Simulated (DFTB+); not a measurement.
**Run report: CH7ClSi2, single-point calculation**

- system: CH7ClSi2, SMILES C[SiH2][SiH2]Cl
- method: GFN1-xTB, R-SCC, dispersion built in (DFTB+ 25.1)

The geometry comes from this level: GFN2-xTB.

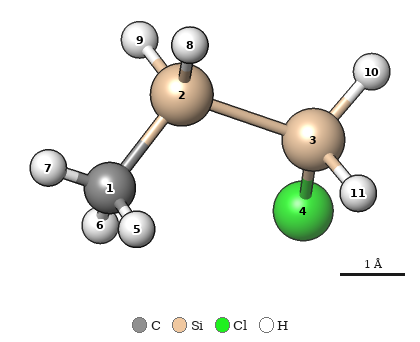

*The input geometry (ball-and-stick view, seen at a tilt; atoms are numbered from 1 in the order of the input).*

Bond lengths as drawn: Cl–Si 2.03 Å, C–H 1.09 Å, C–Si 1.90 Å, H–Si 1.46 to 1.47 Å and Si–Si 2.32 Å.

### The input (dftb_in.hsd)
```
# GFN1-XTB single point
Geometry = xyzFormat {
  <<< "input.xyz"
}

Hamiltonian = xTB {
  Method = "GFN1-xTB"
  Charge = 0
  MaxSCCIterations = 100
  Mixer = Anderson {
    MixingParameter = 0.02
  }
}

Options = {
  WriteResultsTag = Yes
}

ParserOptions = {
  ParserVersion = 14
}
```

### File input.xyz
```
11

C     -0.255340     1.696300     0.232570
Si    -0.317210     0.130230    -0.845630
Si     0.562440    -1.686630     0.292470
Cl    -0.466500    -2.016880     2.014070
H      0.763020     1.925020     0.535430
H     -0.845730     1.570760     1.136360
H     -0.643100     2.562350    -0.295760
H      0.458480     0.378000    -2.069430
H     -1.711020    -0.075450    -1.267500
H      0.496050    -2.951460    -0.442990
H      1.958920    -1.532250     0.710410
```

Run as:
```bash
dftb+ > output.log
```

### What the program printed
```
|  DFTB+ development version (commit: a23bfb2)

Reading input file 'dftb_in.hsd'
Parser version: 14

--------------------------------------------------------------------------------

Processed input in HSD format written to 'dftb_pin.hsd'

Starting initialization...
--------------------------------------------------------------------------------
OpenMP threads:              1
Chosen random seed:          247956384
Current stacksize:           unlimited
Mode:                        Static calculation
Self consistent charges:     Yes
SCC-tolerance:                 0.100000E-04
Max. scc iterations:                    100
Shell resolved Hubbard:      Yes
Spin polarisation:           No
Nr. of up electrons:            13.000000
Nr. of down electrons:          13.000000
Periodic boundaries:         No
Electronic solver:           Relatively robust
Mixer:                       Anderson mixer
Mixing parameter:                  0.020000
Nr. of chrg. vectors to mix:              4
Max. SCC-cycles:                        100
tblite library version:      0.3.0
-> parametrization:          GFN1-xTB
-> repulsion:                Yes
-> dispersion:               Yes
-> halogen bonding:          Yes
-> electrostatics:           Yes
   -> isotropic:             Yes
   -> anisotropic:           No
   -> third-order:           Yes
Electronic temperature:              0.950045E-03 H      0.258520E-01 eV
Initial charges:             Set automatically (system chrg:   0.000E+00)
Included shells:             C:  s, p
                            Si:  s, p, d
                            Cl:  s, p, d
                             H:  s, s2
Extra options:
                             Mulliken analysis

--------------------------------------------------------------------------------

***  Geometry step: 0

 iSCC Total electronic   Diff electronic      SCC error
    1   -0.14022210E+02    0.00000000E+00    0.12578986E+01
    2   -0.14022587E+02   -0.14022210E+02    0.12436825E+01
    3   -0.14014862E+02   -0.37715771E-03    0.21947883E+00
    4   -0.14017516E+02    0.77245998E-02    0.21781734E+00
    5   -0.14030890E+02   -0.26541853E-02    0.61465765E-01
    6   -0.14032277E+02   -0.13373923E-01    0.20163238E-01
    7   -0.14032098E+02   -0.13869842E-02    0.31429254E-01
    8   -0.14032402E+02    0.17893955E-03    0.68259657E-02
    9   -0.14032405E+02   -0.30327704E-03    0.54836629E-02
   10   -0.14032405E+02   -0.29944065E-05    0.55113088E-02
   11   -0.14032405E+02   -0.55863988E-06    0.54666353E-02
   12   -0.14032405E+02   -0.80210102E-07    0.20451028E-02
   13   -0.14032405E+02    0.57091507E-06    0.20069370E-02
   14   -0.14032406E+02   -0.91127246E-07    0.13152806E-02
   15   -0.14032406E+02   -0.63481629E-06    0.12021279E-02
   16   -0.14032406E+02   -0.47326608E-07    0.13904409E-02
   17   -0.14032406E+02   -0.35125778E-06    0.12809884E-02
   18   -0.14032406E+02   -0.43310795E-08    0.94850905E-03
   19   -0.14032406E+02    0.14224195E-08    0.93989127E-03
   20   -0.14032406E+02    0.54888520E-08    0.92508044E-03
   21   -0.14032406E+02    0.39261678E-08    0.59006382E-03
   22   -0.14032406E+02   -0.59742282E-07    0.53213978E-03
   23   -0.14032406E+02   -0.41586823E-09    0.50577045E-03
   24   -0.14032406E+02   -0.44366679E-08    0.46970353E-03
   25   -0.14032406E+02   -0.58834537E-09    0.43311568E-03
   26   -0.14032406E+02    0.27847644E-08    0.36782166E-03
   27   -0.14032406E+02    0.64523675E-09    0.35410779E-03
   28   -0.14032406E+02    0.70754069E-10    0.22068688E-03
   29   -0.14032406E+02   -0.81098168E-08    0.21845735E-03
   30   -0.14032406E+02   -0.43771742E-09    0.18502481E-03
   31   -0.14032406E+02   -0.13051427E-09    0.18981552E-03
   32   -0.14032406E+02    0.57378102E-10    0.19322028E-03
   33   -0.14032406E+02    0.23862157E-09    0.16074726E-03
   34   -0.14032406E+02   -0.11742110E-08    0.15263373E-03
   35   -0.14032406E+02   -0.25220714E-10    0.74220497E-04
   36   -0.14032406E+02    0.12164492E-09    0.68729484E-04
   37   -0.14032406E+02   -0.13241674E-09    0.72834674E-04
   38   -0.14032406E+02   -0.25284130E-09    0.80595665E-04
   39   -0.14032406E+02    0.43563375E-10    0.81379524E-04
   40   -0.14032406E+02    0.36170178E-10    0.66239227E-04
   41   -0.14032406E+02   -0.26346925E-10    0.64113177E-04
   42   -0.14032406E+02   -0.35910830E-10    0.51713467E-04
   43   -0.14032406E+02   -0.13508306E-09    0.48617747E-04
   44   -0.14032406E+02    0.43129944E-11    0.44099364E-04
   45   -0.14032406E+02    0.14971135E-10    0.37532413E-04
   46   -0.14032406E+02   -0.69473316E-11    0.37018182E-04
   47   -0.14032406E+02   -0.33359981E-11    0.21360698E-04
   48   -0.14032406E+02    0.13443469E-10    0.20626116E-04
   49   -0.14032406E+02   -0.33750780E-11    0.20388735E-04
   50   -0.14032406E+02   -0.18136603E-10    0.19559098E-04
   51   -0.14032406E+02   -0.86792795E-11    0.18368011E-04
   52   -0.14032406E+02   -0.55067062E-12    0.13286012E-04
   53   -0.14032406E+02    0.12640555E-10    0.13248488E-04
   54   -0.14032406E+02   -0.20143887E-11    0.12192578E-04
   55   -0.14032406E+02   -0.15093704E-10    0.12724348E-04
   56   -0.14032406E+02   -0.22755131E-11    0.13280866E-04
   57   -0.14032406E+02   -0.14068746E-11    0.10876946E-04
   58   -0.14032406E+02    0.17994495E-11    0.10215651E-04
   59   -0.14032406E+02   -0.23803182E-12    0.55597003E-05

Total Energy:                      -13.9166963036 H         -378.6926 eV
Extrapolated to 0K:                -13.9166963036 H         -378.6926 eV
Total Mermin free energy:          -13.9166963036 H         -378.6926 eV
Force related energy:              -13.9166963036 H         -378.6926 eV

--------------------------------------------------------------------------------
--------------------------------------------------------------------------------
SCC                                    +       0.05 ( 93.7%)       0.11 ( 96.5%)
--------------------------------------------------------------------------------
Missing                                +       0.00 (  6.3%)       0.00 (  3.5%)
Total                                  =       0.05 (100.0%)       0.11 (100.0%)
--------------------------------------------------------------------------------
```

### File detailed.out
```
Fermi distribution function

Calculation with static geometry

********************************************************************************
 iSCC Total electronic   Diff electronic      SCC error
   59   -0.14032406E+02   -0.23803182E-12    0.55597003E-05
********************************************************************************

 Total charge:    -0.00000000

 Atomic gross charges (e)
 Atom           Charge
    1      -0.19998063
    2       0.16607667
    3       0.21283667
    4      -0.08187671
    5       0.05935363
    6       0.05976382
    7       0.06173098
    8      -0.07205337
    9      -0.06770366
   10      -0.06928667
   11      -0.06886073

Nr. of electrons (up):     26.00000000
Atom populations (up)
 Atom       Population
    1       4.19998063
    2       3.83392333
    3       3.78716333
    4       7.08187671
    5       0.94064637
    6       0.94023618
    7       0.93826902
    8       1.07205337
    9       1.06770366
   10       1.06928667
   11       1.06886073

l-shell populations (up)
 Atom Sh.   l       Population
    1   1   0       1.00655458
    1   2   1       3.19342605
    2   1   0       1.31691951
    2   2   1       1.99655355
    2   3   2       0.52045027
    3   1   0       1.25332362
    3   2   1       1.83322961
    3   3   2       0.70061011
    4   1   0       1.88443855
    4   2   1       5.20496390
    4   3   2      -0.00752575
    5   1   0       0.93181053
    5   2   0       0.00883584
    6   1   0       0.93128812
    6   2   0       0.00894806
    7   1   0       0.92901610
    7   2   0       0.00925291
    8   1   0       1.07518993
    8   2   0      -0.00313655
    9   1   0       1.07081748
    9   2   0      -0.00311382
   10   1   0       1.07164670
   10   2   0      -0.00236003
   11   1   0       1.07111627
   11   2   0      -0.00225554

Orbital populations (up)
 Atom Sh.   l   m       Population  Label
    1   1   0   0       1.00655458  s
    1   2   1  -1       1.12544186  p_y
    1   2   1   0       1.06552863  p_z
    1   2   1   1       1.00245556  p_x
    2   1   0   0       1.31691951  s
    2   2   1  -1       0.67095669  p_y
    2   2   1   0       0.66626941  p_z
    2   2   1   1       0.65932745  p_x
    2   3   2  -2       0.10552872  d_xy
    2   3   2  -1       0.12781626  d_yz
    2   3   2   0       0.08087215  d_z2
    2   3   2   1       0.12946591  d_xz
    2   3   2   2       0.07676723  d_x2-y2
    3   1   0   0       1.25332362  s
    3   2   1  -1       0.72340239  p_y
    3   2   1   0       0.49660792  p_z
    3   2   1   1       0.61321929  p_x
    3   3   2  -2       0.15029305  d_xy
    3   3   2  -1       0.10003424  d_yz
    3   3   2   0       0.21732385  d_z2
    3   3   2   1       0.17590651  d_xz
    3   3   2   2       0.05705246  d_x2-y2
    4   1   0   0       1.88443855  s
    4   2   1  -1       1.80463198  p_y
    4   2   1   0       1.64457244  p_z
    4   2   1   1       1.75575949  p_x
    4   3   2  -2      -0.00211971  d_xy
    4   3   2  -1      -0.00218361  d_yz
    4   3   2   0      -0.00168533  d_z2
    4   3   2   1      -0.00116529  d_xz
    4   3   2   2      -0.00037181  d_x2-y2
    5   1   0   0       0.93181053  s
    5   2   0   0       0.00883584  s2
    6   1   0   0       0.93128812  s
    6   2   0   0       0.00894806  s2
    7   1   0   0       0.92901610  s
    7   2   0   0       0.00925291  s2
    8   1   0   0       1.07518993  s
    8   2   0   0      -0.00313655  s2
    9   1   0   0       1.07081748  s
    9   2   0   0      -0.00311382  s2
   10   1   0   0       1.07164670  s
   10   2   0   0      -0.00236003  s2
   11   1   0   0       1.07111627  s
   11   2   0   0      -0.00225554  s2

Fermi level:                        -0.3296982297 H           -8.9715 eV
Band energy:                       -14.2364694017 H         -387.3940 eV
TS:                                  0.0000000000 H            0.0000 eV
Band free energy (E-TS):           -14.2364694017 H         -387.3940 eV
Extrapolated E(0K):                -14.2364694017 H         -387.3940 eV
Input / Output electrons (q):     26.0000000000     26.0000000000

Energy H0:                         -14.0373575942 H         -381.9759 eV
Energy SCC:                          0.0049516059 H            0.1347 eV
Total Electronic energy:           -14.0324059883 H         -381.8412 eV
Repulsive energy:                    0.1199730534 H            3.2646 eV
Halogen correction energy:           0.0000000000 H            0.0000 eV
Total energy:                      -13.9166963036 H         -378.6926 eV
Extrapolated to 0:                 -13.9166963036 H         -378.6926 eV
Total Mermin free energy:          -13.9166963036 H         -378.6926 eV
Force related energy:              -13.9166963036 H         -378.6926 eV

Non-constrained calculation

SCC converged

Dipole moment:    0.15568033    0.50200049   -0.11925265 au
Dipole moment:    0.39569995    1.27595809   -0.30311003 Debye
```

### File band.out
```
 KPT            1  SPIN            1  KWEIGHT    1.0000000000000000
     1    -25.1393  2.00000
     2    -17.7514  2.00000
     3    -16.8964  2.00000
     4    -16.0506  2.00000
     5    -14.2500  2.00000
     6    -14.2151  2.00000
     7    -13.6001  2.00000
     8    -13.5320  2.00000
     9    -13.3115  2.00000
    10    -12.8144  2.00000
    11    -12.5671  2.00000
    12    -12.3529  2.00000
    13    -11.2163  2.00000
    14     -6.7268  0.00000
    15     -6.7187  0.00000
    16     -5.0888  0.00000
    17     -4.4318  0.00000
    18     -4.0110  0.00000
    19     -3.2588  0.00000
    20     -3.1982  0.00000
    21     -2.4414  0.00000
    22     -2.1554  0.00000
    23     -1.8805  0.00000
    24     -1.7759  0.00000
    25     -1.6776  0.00000
    26     -1.5946  0.00000
    27     -1.3686  0.00000
    28     -1.3280  0.00000
    29     -1.2239  0.00000
    30     -1.1032  0.00000
    31     -0.6288  0.00000
    32      0.5916  0.00000
    33      2.2206  0.00000
    34      4.6349  0.00000
    35      7.0892  0.00000
    36      7.6657  0.00000
    37      8.1589  0.00000
    38      9.1440  0.00000
    39     12.5238  0.00000
    40     14.8286  0.00000
    41     29.2168  0.00000
    42     31.9757  0.00000
    43     40.4299  0.00000
    44     40.6136  0.00000
    45     42.3211  0.00000
```

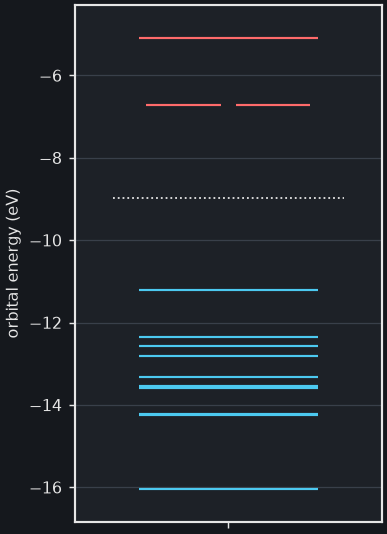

*Orbital energies near the frontier; the dotted line parts filled from empty levels, and levels within 0.02 eV of each other stand side by side.*

Highest filled −11.22 eV, lowest empty −6.73 eV, 4.49 eV apart.

### Results in brief

| quantity | value |
| --- | --- |
| outcome | converged |
| Mermin free energy | −13.916696 hartree |
| basis functions | 45 |
| HOMO | −11.22 eV |
| LUMO | −6.73 eV |
| dipole moment | 1.37 D |
| hardware | 1 thread of Intel Xeon (Sapphire Rapids), 192 GiB of memory available, shared host |
| peak memory | 0.072 GiB |

### Remarks

Settings chosen away from the usual ones: mixer_damping.

The DFTB+ run behind this (11 atoms in its input) took 0.16 s on one thread of Intel Xeon Platinum 8488C (Sapphire Rapids). The machine was shared, so the time is rough.
